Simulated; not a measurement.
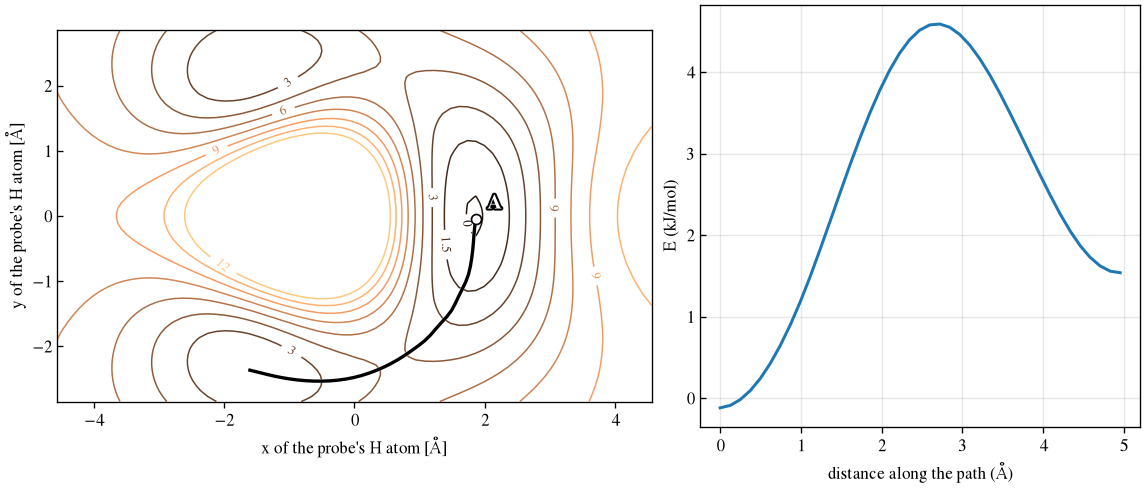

C₂HAlF₂ (SMILES C#[C][Al]([F])[F]) with the probe H2O. The probe is moved over a plane parallel to the molecule's main plane, 2.50 Å above it. Coordinates scanned: (1) x of the probe's H atom; (2) y of the probe's H atom. Nothing is relaxed (molecule and probe rigid, the probe upright with H nearest the plane). The grid has 17 × 11 points; 102 points were computed and 85 follow by symmetry. Energies: kJ/mol, counted from the lowest grid point. Computed with RKS PBE0-D4/def2-SVPD.

The picture shows contour lines labelled in kJ/mol (none above 12), a line along the lowest path, the energy along the path at the right, the start A. Between grid points the surface is interpolated.

**Describe the path and its barrier.**

The easiest path leads from the well at about x of the probe's H atom = 1.86 Å, y of the probe's H atom = −0.04 Å to the well at about x of the probe's H atom = −1.61 Å, y of the probe's H atom = −2.37 Å, about 1.7 kJ/mol higher. Its highest point lies about 4.7 kJ/mol above the bottom of the first well on the interpolated surface, at x of the probe's H atom = 0.57 Å, y of the probe's H atom = −2.28 Å. Seen from the upper well the barrier is about 3.1 kJ/mol. This is the barrier on the constrained surface; relaxing the other coordinates would change it.

The run behind this (9 atoms in its input) took 15 min on one thread of Arm Neoverse V2. Launch command: `dft run input.yaml --threads 1 --pin off --max-ram 2560MiB --backend cpu --events-out ev --progress --plain --runs-dir out`. The host was shared, so the time is rough. The program was a development build.
